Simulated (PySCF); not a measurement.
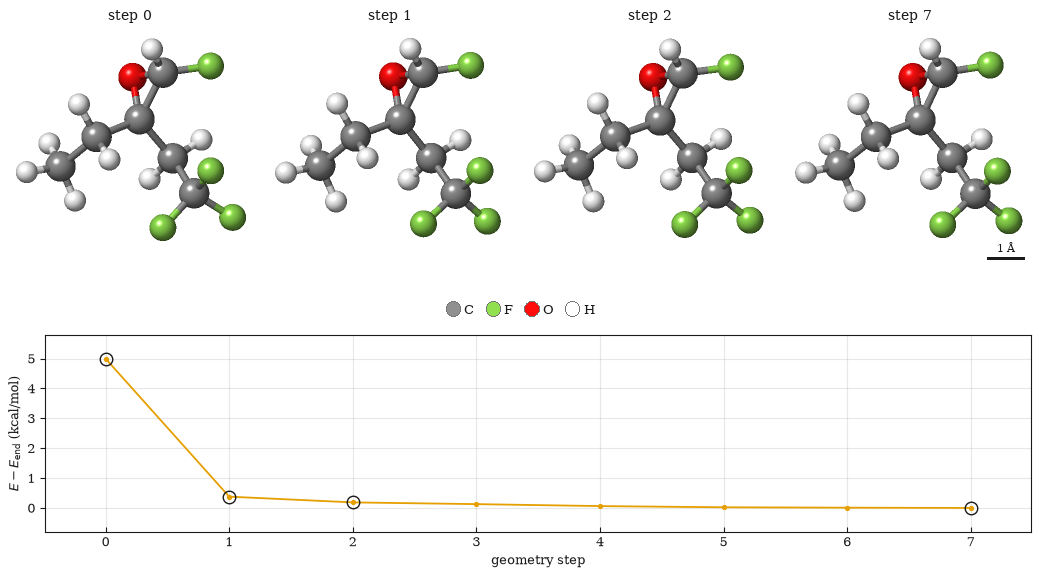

Frames of a relaxation of C6H8F4O, marked on the history of the run. The picture is a ball-and-stick view, seen face on.

The start comes from GFN2-xTB. Its atoms were then displaced at random by about 0.01 Å.

Theory: PBE0-D3(BJ)/def2-SVP geometry optimisation, gas phase (PySCF). 

What happens along the run?

The energy falls by 5.00 kcal/mol in 7 geometry steps. An F atom moves most after the best rigid fit: 0.20 Å. Largest moves by element: F 0.20 Å, C 0.06 Å, H 0.05 Å, O 0.02 Å. Some distances before and after: C–O 1.388 → 1.443 Å, C–C 1.561 → 1.511 Å, C–H 1.058 → 1.100 Å, C–H 1.075 → 1.097 Å. Bond angles that change, for instance: H–C–H 112.7° → 108.4°, C–C–H 106.9° → 110.8°, C–C–H 110.1° → 107.4°. From step 0 to 1: an F atom moves most (0.29 Å), energy −4.62 kcal/mol. From step 1 to 2: an F atom moves most (0.08 Å), energy −0.19 kcal/mol. From step 2 to 7: an F atom moves most (0.07 Å), energy −0.19 kcal/mol.

Timing: the PBE0-D3(BJ)/def2-SVP geometry optimisation behind this (19 atoms in its input) took 79 s of wall time on one thread of AMD EPYC 9R45, with a peak memory of 0.9 GiB. The host was shared with other jobs.
